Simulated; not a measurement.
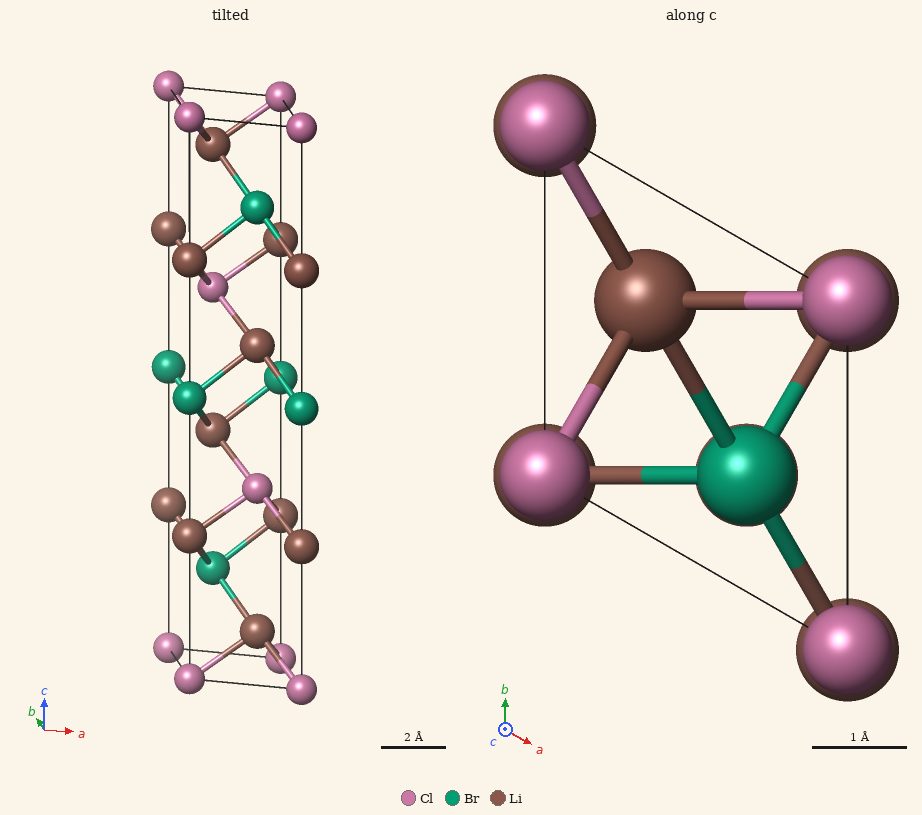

This ball-and-stick model is shown slightly off an axis and along the c axis. The parallelepiped is the conventional unit cell.

Li2BrCl, space group R-3m (No. 166), a = 3.752 Å, b = 3.752 Å, c = 18.349 Å, α = 90.00°, β = 90.00°, γ = 120.00°. It goes back to a structure type filled with these elements by a generator (whether the compound takes this form wasn't checked). Earlier steps of the study may have refined or changed the cell and positions. It went into a calculation with the program.

This one geometry was computed with an electronic-structure code (DFT, plane waves, PAW) at five levels of theory: PBE with spin-orbit coupling, HSE06, PBE, r2SCAN and PBE0. It was relaxed beforehand with r2SCAN.

How does the band gap change with the level of theory?

Answer. PBE with spin-orbit coupling: a gap of 4.91 eV, direct; PBE: a gap of 5.08 eV, direct; r2SCAN: a gap of 5.91 eV, direct; HSE06: a gap of 6.32 eV, direct; PBE0: a gap of 7.01 eV, direct.

Collect the results in a table.

Answer.
| level | cutoff (eV) | k-mesh of the run's cell | gap (eV) | pressure (GPa) |
| --- | --- | --- | --- | --- |
| PBE with spin-orbit coupling | 420 | 8×8×8 | 4.91 | 0.6 |
| HSE06 | 420 | 6×6×6 | 6.32 | 0.0 |
| PBE | 420 | 8×8×8 | 5.08 | 0.6 |
| r2SCAN | 500 | 8×8×8 | 5.91 | 0.0 |
| PBE0 | 420 | 6×6×6 | 7.01 | -0.1 |

Gaps are taken on the k-mesh, the band path or extra points of each run.

Run times: 5 timed runs behind this (inputs of 4 atoms) needed 11 s to 12 min of wall time each (median 33 s), on 2 threads (processor not recorded). For example: PBE band structure, 11 s; r2SCAN single point, 18 s; PBE0 single point, 7.4 min; HSE06 single point, 12 min. This isn't a like-for-like benchmark. The program was a development build.
